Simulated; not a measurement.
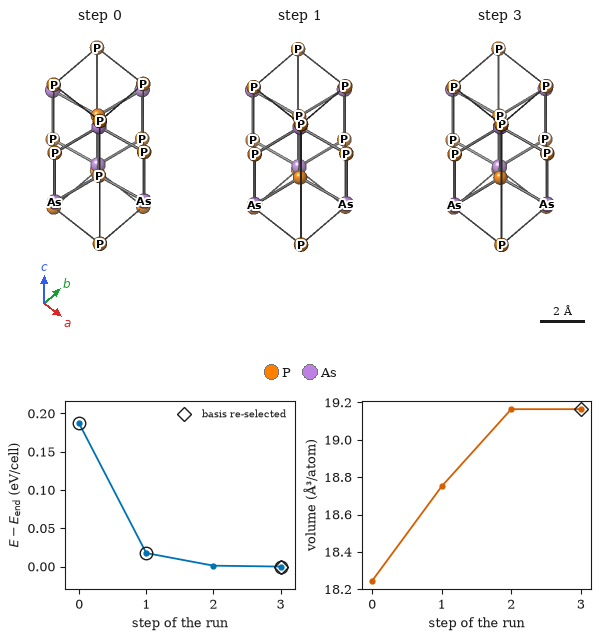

Frames of a relaxation of solid As2P3 (built on the A-type sesquioxide_164 type) (coarse preliminary run), marked on the history of the run. Style: ball-and-stick. Shown: the cell of the calculation, from a free direction.

Case: A-type sesquioxide type (P-3m1, No. 164).

Theory: DFT PBE, scalar-relativistic, plane waves, PAW. Settings: plane-wave cutoff 420 eV; k-point mesh 6 × 6 × 4; occupations gaussian; smearing width 0.1 eV; no spin polarisation; cell and atoms relaxed; force threshold 0.04 eV/Å; at most 70 steps.

Describe the path.

Answer. The largest moves relative to the cell, 0.099 Å, are those of As atoms. By element the largest moves are As 0.099 Å, P 0.038 Å. Cell: a = b 4.076 → 4.215 Å (+3.4 %), c 6.341 → 6.226 Å (−1.8 %). Volume +5.0 %. Among the contacts that change: As–P 2.536 → 2.628 Å, As–P 2.454 → 2.545 Å. The space group stays P-3m1 (No. 164). After 2 accepted moves (3 points after the start) the energy has fallen by 0.187 eV per cell of the calculation. Largest force component: 0.83 eV/Å at the start, 0.034 eV/Å at the end. Pressure: 5.27 GPa at the start and −0.06 GPa at the end. At 1 point the geometry stayed and the basis and grid were re-selected for the new cell (energy shift of 1.2 meV per cell of the calculation at most each time). Energy changes below include the shifts from bases selected anew. From step 0 to 1: As atoms move most (0.08 Å), volume +2.8 %, energy −0.169 eV per cell of the calculation. From step 1 to 3: As atoms move most (0.02 Å), volume +2.2 %, energy −17.7 meV per cell of the calculation.

```tsv
step	E − E(0), meV/atom	largest force component, eV/Å	pressure, GPa	volume, Å³/atom	note
0	0.00	0.8342	5.27	18.245	
1	-33.86	0.2186	1.76	18.751	
2	-37.15	0.0339	-0.08	19.164	
3	-37.39	0.0338	-0.06	19.164	same geometry, new basis
```

Timing: the PBE cell relaxation behind this (5 atoms in its input) needed 8.2 s of wall time on one thread of Intel Xeon 6975P-C (Granite Rapids), with a peak memory of 0.41 GiB. Command: `dft run input.yaml --threads 1 --pin off --max-ram 2560MiB --backend cpu --events-out ev --progress --plain --runs-dir out`. The host was shared, so the time is rough. The program was a development build.
